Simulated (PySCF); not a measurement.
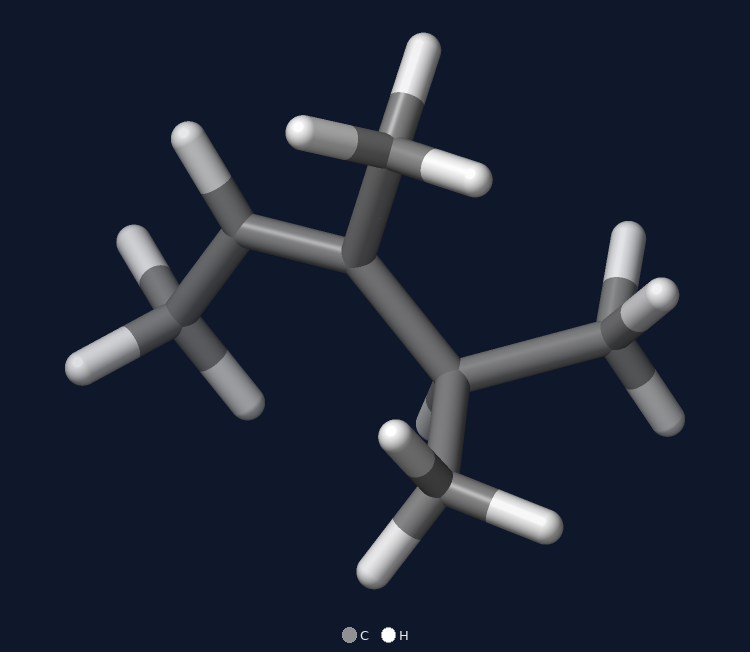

Geometry: a frame of a GFN2-xTB molecular-dynamics simulation, not a minimum. Level of theory: PBE0/pcSseg-1, gas phase (PySCF 2.14.0).

What does the calculation give?

The species is C7H14 (`C/C=C(/C)C(C)C`).
- dipole moment: 0.18 D
- HOMO energy (Kohn–Sham orbital): −6.38 eV
- LUMO energy (Kohn–Sham orbital): 0.66 eV
- HOMO–LUMO gap: 7.03 eV

Run time: the PBE0/pcSseg-1 NMR shielding run behind this (21 atoms in its input) needed 79 s of wall time on one thread (processor not recorded).
